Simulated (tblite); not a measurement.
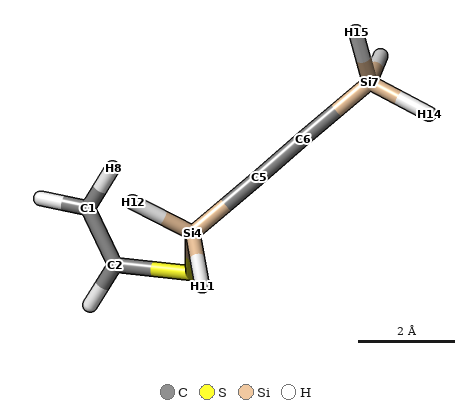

*The structure as given in the input (stick view, seen at a tilt; atoms are numbered from 1 in the order of the input).*

**C4H8SSi2: geometry relaxation (part 1 of 4)**

- system: C4H8SSi2
- method: GFN2-xTB geometry optimisation, gas phase (tblite 0.8.0)

It belongs to a series of runs on one base structure; here: constitutional isomer.

Log
```
step      E/eV     max force
  0    -523.94984    1.843
  1    -523.94450    4.638
  2    -524.05321    0.662
  3    -524.07518    0.550
  4    -524.10649    0.721
  5    -524.12543    0.503
  6    -524.14210    0.450
  7    -524.15194    0.279
  8    -524.16235    0.323
  9    -524.17002    0.287
 10    -524.17467    0.147
 11    -524.17678    0.148
 12    -524.17898    0.151
 13    -524.18128    0.158
 14    -524.18311    0.138
 15    -524.18424    0.079
 16    -524.18490    0.082
 17    -524.18542    0.064
 18    -524.18601    0.074
 19    -524.18665    0.069
 20    -524.18735    0.077
 21    -524.18807    0.069
 22    -524.18874    0.074
 23    -524.18937    0.071
 24    -524.18999    0.069
 25    -524.19063    0.063
 26    -524.19131    0.071
 27    -524.19203    0.083
 28    -524.19270    0.068
 29    -524.19333    0.057
 30    -524.19401    0.067
 31    -524.19490    0.082
 32    -524.19602    0.107
 33    -524.19707    0.095
 34    -524.19784    0.064
 35    -524.19852    0.075
 36    -524.19927    0.084
 37    -524.20011    0.081
 38    -524.20087    0.086
 39    -524.20146    0.068
 40    -524.20200    0.065
 41    -524.20270    0.092
 42    -524.20375    0.114
 43    -524.20512    0.112
 44    -524.20657    0.105
 45    -524.20807    0.109
 46    -524.20976    0.104
 47    -524.21132    0.123
 48    -524.21279    0.095
 49    -524.21422    0.174
 50    -524.21640    0.102
 51    -524.22027    0.082
 52    -524.22282    0.112
 53    -524.22462    0.117
 54    -524.22577    0.149
 55    -524.22737    0.100
 56    -524.22875    0.090
 57    -524.22979    0.081
 58    -524.23098    0.073
 59    -524.23181    0.067
 60    -524.23248    0.079
 61    -524.23311    0.084
 62    -524.23396    0.095
 63    -524.23498    0.085
 64    -524.23583    0.065
 65    -524.23651    0.082
 66    -524.23739    0.095
 67    -524.23885    0.109
 68    -524.24126    0.128
 69    -524.24426    0.159
 70    -524.24525    0.276
 71    -524.24959    0.162
 72    -524.25213    0.139
 73    -524.25769    0.161
 74    -524.26215    0.153
 75    -524.26785    0.175
 76    -524.27147    0.145
 77    -524.27458    0.129
 78    -524.27704    0.126
 79    -524.28017    0.149
 80    -524.28339    0.143
 81    -524.28522    0.107
 82    -524.28650    0.089
 83    -524.28748    0.092
 84    -524.28885    0.161
 85    -524.29001    0.106
 86    -524.29146    0.099
 87    -524.29257    0.096
 88    -524.29345    0.119
 89    -524.29440    0.138
 90    -524.29538    0.170
 91    -524.29607    0.097
 92    -524.29645    0.051
 93    -524.29667    0.046
 94    -524.29693    0.041
 95    -524.29728    0.028
 96    -524.29744    0.021
 97    -524.29753    0.034
 98    -524.29763    0.023
 99    -524.29774    0.019
100    -524.29783    0.016
101    -524.29786    0.013
102    -524.29789    0.011
103    -524.29791    0.012
104    -524.29795    0.023
105    -524.29799    0.023
106    -524.29802    0.017
107    -524.29805    0.010
108    -524.29807    0.012
109    -524.29808    0.012
110    -524.29811    0.015
111    -524.29814    0.014
112    -524.29817    0.016
113    -524.29821    0.015
114    -524.29823    0.012
115    -524.29825    0.009
```

Trajectory as extended XYZ (Å, eV, eV/Å), 53 of the 116 frames kept, from step=0 to step=115
```
15
Properties=species:S:1:pos:R:3:forces:R:3 step=0 energy=-523.94984
C    -3.2314    0.3878   -0.6293   -0.0810   0.8440  -0.0520
C    -3.1391   -0.9195   -0.5432    0.5270   0.2590   0.4160
S    -1.4990   -1.6437   -0.3529   -0.8850  -0.6080  -0.4390
Si   -0.4372   -0.6637    1.2252   -0.4100  -0.3000   1.2080
C     1.1699   -0.1324    0.5648    1.5940   0.5850  -0.7160
C     2.2452    0.2439    0.1174   -1.4940  -0.5570   0.7090
Si    3.8672    0.7774   -0.5263    0.8510   0.2870  -0.1760
H    -2.3360    0.9983   -0.5921   -0.2350   0.0340  -0.0540
H    -4.1748    0.9185   -0.7374    0.2580  -0.2470   0.0210
H    -4.0336   -1.5221   -0.5613    0.4520  -0.4810  -0.0430
H    -0.2229   -1.6395    2.3419   -0.0760   0.2190  -0.5440
H    -1.1650    0.4590    1.8049   -0.1380   0.0700  -0.2080
H     3.7067    1.0509   -1.9479   -0.0770   0.1150  -0.1550
H     4.8858   -0.2664   -0.3916   -0.0890  -0.1280   0.0940
H     4.3597    1.9596    0.2059   -0.1980  -0.0900  -0.0600
15
Properties=species:S:1:pos:R:3:forces:R:3 step=2 energy=-524.05321
C    -3.2325    0.4054   -0.6302    0.1450  -0.2430   0.0650
C    -3.1269   -0.9099   -0.5323   -0.0760   0.4720   0.2210
S    -1.5217   -1.6598   -0.3632   -0.3590  -0.3670   0.0460
Si   -0.4441   -0.6704    1.2532   -0.0130  -0.0530   0.0270
C     1.1765   -0.1292    0.5606   -0.1740  -0.0270   0.0550
C     2.2411    0.2414    0.1217    0.2080   0.0310   0.0050
Si    3.8852    0.7834   -0.5299    0.1020   0.0110  -0.1150
H    -2.3413    1.0005   -0.5935    0.0630   0.3080  -0.0410
H    -4.1695    0.9128   -0.7370   -0.1680   0.0320  -0.0230
H    -4.0201   -1.5344   -0.5624    0.6390  -0.1720  -0.0190
H    -0.2248   -1.6347    2.3282   -0.0170  -0.1450  -0.1120
H    -1.1692    0.4614    1.7994   -0.2120   0.1510  -0.1290
H     3.7047    1.0541   -1.9521   -0.0410   0.1050  -0.1030
H     4.8837   -0.2703   -0.3889    0.0030  -0.1770   0.0910
H     4.3545    1.9578    0.2046   -0.0990   0.0730   0.0320
15
Properties=species:S:1:pos:R:3:forces:R:3 step=4 energy=-524.10649
C    -3.2272    0.4171   -0.6276   -0.0410   0.0600   0.0570
C    -3.1232   -0.8912   -0.5123    0.2120   0.1000   0.0570
S    -1.5538   -1.6902   -0.3623    0.1050  -0.1070   0.4090
Si   -0.4493   -0.6757    1.2644   -0.0920   0.1320  -0.4630
C     1.1716   -0.1283    0.5610    0.6300   0.2420  -0.2530
C     2.2499    0.2412    0.1253   -0.5720  -0.2290   0.2840
Si    3.8989    0.7862   -0.5387   -0.1360  -0.1030  -0.0350
H    -2.3411    1.0207   -0.5969    0.0460   0.2700  -0.0150
H    -4.1748    0.9106   -0.7380   -0.0600   0.0380  -0.0120
H    -3.9735   -1.5512   -0.5640    0.1030  -0.1560   0.0040
H    -0.2267   -1.6435    2.3159    0.0040  -0.2910   0.0970
H    -1.1848    0.4715    1.7877   -0.1240  -0.0130  -0.1630
H     3.7012    1.0625   -1.9607    0.0010   0.0760  -0.0370
H     4.8827   -0.2835   -0.3817   -0.0210  -0.0920   0.0530
H     4.3456    1.9619    0.2061   -0.0550   0.0710   0.0180
15
Properties=species:S:1:pos:R:3:forces:R:3 step=7 energy=-524.15194
C    -3.2219    0.4363   -0.6197    0.0510  -0.0370   0.0390
C    -3.1031   -0.8724   -0.4913    0.1020  -0.0540  -0.0790
S    -1.5690   -1.7257   -0.3204    0.1460   0.0260   0.2360
Si   -0.4558   -0.6731    1.2414    0.0990  -0.0320   0.1380
C     1.1762   -0.1216    0.5574   -0.2490  -0.0590   0.0760
C     2.2530    0.2362    0.1344    0.2090   0.0510  -0.0940
Si    3.8967    0.7792   -0.5460   -0.0270  -0.0060   0.0490
H    -2.3429    1.0629   -0.6005   -0.1420   0.0860   0.0380
H    -4.1826    0.9113   -0.7400    0.0900  -0.0300  -0.0040
H    -3.9214   -1.5744   -0.5642   -0.0500   0.1410   0.0330
H    -0.2302   -1.6698    2.3032   -0.0520   0.1060  -0.2280
H    -1.2096    0.4756    1.7584   -0.0140  -0.1530  -0.1990
H     3.6986    1.0769   -1.9698    0.0210   0.0100   0.0770
H     4.8770   -0.3017   -0.3709   -0.1080   0.0420  -0.0010
H     4.3306    1.9683    0.2063   -0.0760  -0.0900  -0.0790
15
Properties=species:S:1:pos:R:3:forces:R:3 step=9 energy=-524.17002
C    -3.2161    0.4415   -0.6128    0.0850  -0.1780   0.0010
C    -3.0843   -0.8692   -0.4891    0.0130   0.0450  -0.0270
S    -1.5611   -1.7387   -0.2792   -0.0960  -0.0490  -0.0960
Si   -0.4514   -0.6722    1.2363    0.1400   0.0230   0.2500
C     1.1744   -0.1176    0.5555   -0.1450  -0.0310   0.0480
C     2.2554    0.2324    0.1372    0.1000   0.0280  -0.0760
Si    3.8913    0.7743   -0.5456    0.0360   0.0350  -0.0250
H    -2.3543    1.0902   -0.5987   -0.0610   0.0290   0.0720
H    -4.1793    0.9095   -0.7414    0.0600  -0.0860  -0.0110
H    -3.9043   -1.5731   -0.5615    0.0060   0.1950   0.0190
H    -0.2354   -1.6762    2.2821    0.0080   0.0560  -0.0840
H    -1.2225    0.4646    1.7284   -0.0580  -0.0290  -0.1060
H     3.6993    1.0843   -1.9674    0.0120  -0.0130   0.0640
H     4.8657   -0.3067   -0.3661   -0.0610   0.0060  -0.0050
H     4.3180    1.9648    0.2003   -0.0390  -0.0320  -0.0260
15
Properties=species:S:1:pos:R:3:forces:R:3 step=11 energy=-524.17678
C    -3.2105    0.4391   -0.6106    0.0420   0.0070  -0.0200
C    -3.0750   -0.8689   -0.4895    0.0270  -0.0060   0.0180
S    -1.5615   -1.7456   -0.2676   -0.0230  -0.0400  -0.0670
Si   -0.4442   -0.6705    1.2450   -0.0050   0.0220  -0.0140
C     1.1725   -0.1156    0.5550    0.0830   0.0390  -0.0190
C     2.2562    0.2308    0.1361   -0.0570  -0.0130  -0.0200
Si    3.8907    0.7740   -0.5464   -0.0070   0.0020  -0.0150
H    -2.3616    1.1016   -0.5939    0.0320   0.0180   0.0740
H    -4.1742    0.9035   -0.7425    0.0110  -0.0950  -0.0160
H    -3.8996   -1.5629   -0.5595   -0.0520   0.0940  -0.0030
H    -0.2365   -1.6771    2.2716    0.0570  -0.0830   0.1080
H    -1.2307    0.4593    1.7116   -0.0910   0.0550  -0.0370
H     3.7003    1.0865   -1.9636    0.0030  -0.0040  -0.0120
H     4.8583   -0.3083   -0.3647   -0.0140  -0.0320   0.0000
H     4.3113    1.9622    0.1970   -0.0060   0.0360   0.0240
15
Properties=species:S:1:pos:R:3:forces:R:3 step=13 energy=-524.18128
C    -3.2026    0.4375   -0.6107    0.0140   0.1160   0.0010
C    -3.0670   -0.8687   -0.4884    0.0180  -0.0220   0.0210
S    -1.5634   -1.7535   -0.2661    0.0920  -0.0080   0.0380
Si   -0.4397   -0.6684    1.2512   -0.1100  -0.0590  -0.0970
C     1.1734   -0.1125    0.5550    0.0410   0.0230   0.0050
C     2.2561    0.2301    0.1317   -0.0450  -0.0010  -0.0180
Si    3.8902    0.7742   -0.5480    0.0050   0.0010   0.0150
H    -2.3636    1.1104   -0.5841    0.0770   0.0120   0.0500
H    -4.1699    0.8911   -0.7446   -0.0250  -0.0510  -0.0220
H    -3.9014   -1.5475   -0.5585   -0.0760  -0.0090  -0.0190
H    -0.2324   -1.6834    2.2729    0.0490  -0.0270   0.0830
H    -1.2438    0.4600    1.6971   -0.0470   0.0160  -0.0210
H     3.7012    1.0875   -1.9622    0.0010   0.0060  -0.0640
H     4.8520   -0.3120   -0.3637    0.0020  -0.0320   0.0010
H     4.3063    1.9632    0.1966    0.0020   0.0330   0.0260
15
Properties=species:S:1:pos:R:3:forces:R:3 step=15 energy=-524.18424
C    -3.1950    0.4399   -0.6102    0.0100   0.0270   0.0320
C    -3.0603   -0.8676   -0.4863   -0.0110   0.0140   0.0040
S    -1.5608   -1.7608   -0.2627    0.0330   0.0080   0.0270
Si   -0.4416   -0.6702    1.2514   -0.0510  -0.0570  -0.0150
C     1.1741   -0.1096    0.5563   -0.0620  -0.0160   0.0390
C     2.2548    0.2300    0.1268   -0.0180   0.0140  -0.0170
Si    3.8903    0.7746   -0.5488    0.0060   0.0120  -0.0010
H    -2.3607    1.1188   -0.5736    0.0520  -0.0050   0.0240
H    -4.1683    0.8791   -0.7478   -0.0040   0.0050  -0.0200
H    -3.9051   -1.5359   -0.5589    0.0020  -0.0190  -0.0210
H    -0.2265   -1.6890    2.2776    0.0220   0.0760  -0.0020
H    -1.2567    0.4609    1.6840    0.0100  -0.0550  -0.0230
H     3.7021    1.0888   -1.9646    0.0100   0.0010  -0.0350
H     4.8471   -0.3169   -0.3628   -0.0010  -0.0090  -0.0010
H     4.3023    1.9658    0.1978    0.0020   0.0040   0.0100
15
Properties=species:S:1:pos:R:3:forces:R:3 step=18 energy=-524.18601
C    -3.1905    0.4431   -0.6062    0.0070  -0.0290   0.0170
C    -3.0587   -0.8656   -0.4849    0.0070   0.0030  -0.0010
S    -1.5586   -1.7632   -0.2606   -0.0630  -0.0170  -0.0340
Si   -0.4467   -0.6760    1.2497    0.0470   0.0250   0.0070
C     1.1703   -0.1092    0.5600    0.0110   0.0030  -0.0120
C     2.2491    0.2311    0.1236   -0.0290   0.0110  -0.0010
Si    3.8894    0.7758   -0.5496   -0.0470  -0.0100  -0.0060
H    -2.3535    1.1206   -0.5659   -0.0100  -0.0220   0.0180
H    -4.1670    0.8752   -0.7515    0.0450   0.0370  -0.0040
H    -3.9056   -1.5326   -0.5619    0.0440   0.0050  -0.0180
H    -0.2209   -1.6828    2.2813    0.0140   0.0290   0.0280
H    -1.2615    0.4551    1.6764   -0.0140  -0.0280  -0.0040
H     3.7041    1.0890   -1.9691    0.0170  -0.0080   0.0210
H     4.8447   -0.3196   -0.3627   -0.0240   0.0200  -0.0040
H     4.3010    1.9672    0.1996   -0.0060  -0.0210  -0.0080
15
Properties=species:S:1:pos:R:3:forces:R:3 step=20 energy=-524.18735
C    -3.1854    0.4444   -0.6007   -0.0010   0.0080  -0.0130
C    -3.0559   -0.8640   -0.4838    0.0140  -0.0240  -0.0040
S    -1.5612   -1.7672   -0.2607   -0.0090  -0.0350  -0.0050
Si   -0.4476   -0.6799    1.2491    0.0170   0.0200  -0.0270
C     1.1665   -0.1087    0.5628    0.0550   0.0190  -0.0510
C     2.2420    0.2335    0.1200   -0.0040   0.0150  -0.0020
Si    3.8844    0.7761   -0.5507   -0.0300  -0.0110   0.0030
H    -2.3478    1.1205   -0.5565   -0.0130  -0.0130   0.0190
H    -4.1611    0.8747   -0.7554    0.0440   0.0560   0.0120
H    -3.9025   -1.5288   -0.5665    0.0040  -0.0180  -0.0230
H    -0.2144   -1.6738    2.2867    0.0120  -0.0310   0.0640
H    -1.2677    0.4463    1.6679   -0.0450   0.0230   0.0210
H     3.7076    1.0886   -1.9715    0.0080  -0.0050   0.0230
H     4.8397   -0.3202   -0.3630   -0.0360   0.0270  -0.0020
H     4.2989    1.9664    0.2003   -0.0150  -0.0300  -0.0160
15
Properties=species:S:1:pos:R:3:forces:R:3 step=22 energy=-524.18874
C    -3.1793    0.4454   -0.5955    0.0070   0.0120  -0.0280
C    -3.0519   -0.8633   -0.4830   -0.0030  -0.0260  -0.0180
S    -1.5644   -1.7745   -0.2601    0.0550  -0.0290   0.0410
Si   -0.4472   -0.6830    1.2473   -0.0340  -0.0140   0.0060
C     1.1641   -0.1075    0.5628   -0.0050   0.0030  -0.0430
C     2.2355    0.2377    0.1151    0.0280   0.0180  -0.0110
Si    3.8772    0.7759   -0.5521    0.0340   0.0120  -0.0080
H    -2.3424    1.1204   -0.5444    0.0170   0.0040   0.0190
H    -4.1516    0.8782   -0.7588    0.0140   0.0560   0.0220
H    -3.8984   -1.5257   -0.5732   -0.0330  -0.0340  -0.0280
H    -0.2064   -1.6657    2.2963   -0.0020  -0.0210   0.0270
H    -1.2781    0.4380    1.6594   -0.0350   0.0260   0.0270
H     3.7119    1.0880   -1.9724   -0.0070   0.0040  -0.0070
H     4.8313   -0.3193   -0.3633   -0.0210  -0.0010   0.0060
H     4.2952    1.9632    0.1999   -0.0140  -0.0110  -0.0050
15
Properties=species:S:1:pos:R:3:forces:R:3 step=24 energy=-524.18999
C    -3.1742    0.4457   -0.5932    0.0220  -0.0240  -0.0170
C    -3.0496   -0.8645   -0.4840   -0.0120  -0.0070  -0.0300
S    -1.5644   -1.7822   -0.2577    0.0210   0.0030   0.0440
Si   -0.4484   -0.6857    1.2466   -0.0180   0.0000   0.0580
C     1.1619   -0.1064    0.5591   -0.0650  -0.0130  -0.0180
C     2.2315    0.2426    0.1108    0.0080   0.0050  -0.0060
Si    3.8732    0.7766   -0.5539    0.0420   0.0180  -0.0210
H    -2.3367    1.1193   -0.5337    0.0320  -0.0030   0.0150
H    -4.1423    0.8870   -0.7597    0.0080   0.0210   0.0240
H    -3.8966   -1.5265   -0.5812   -0.0160  -0.0100  -0.0270
H    -0.2005   -1.6599    2.3065   -0.0170   0.0120  -0.0290
H    -1.2882    0.4329    1.6559    0.0000  -0.0070   0.0160
H     3.7151    1.0876   -1.9736   -0.0160   0.0130  -0.0390
H     4.8233   -0.3182   -0.3631    0.0120  -0.0420   0.0130
H     4.2915    1.9597    0.1993   -0.0010   0.0330   0.0170
```

Timing: the GFN2-xTB geometry optimisation behind this (15 atoms in its input) took 0.98 s on one thread of Arm Neoverse V1, with a peak memory of 0.17 GiB. The host was shared with other jobs, which can slow a run.
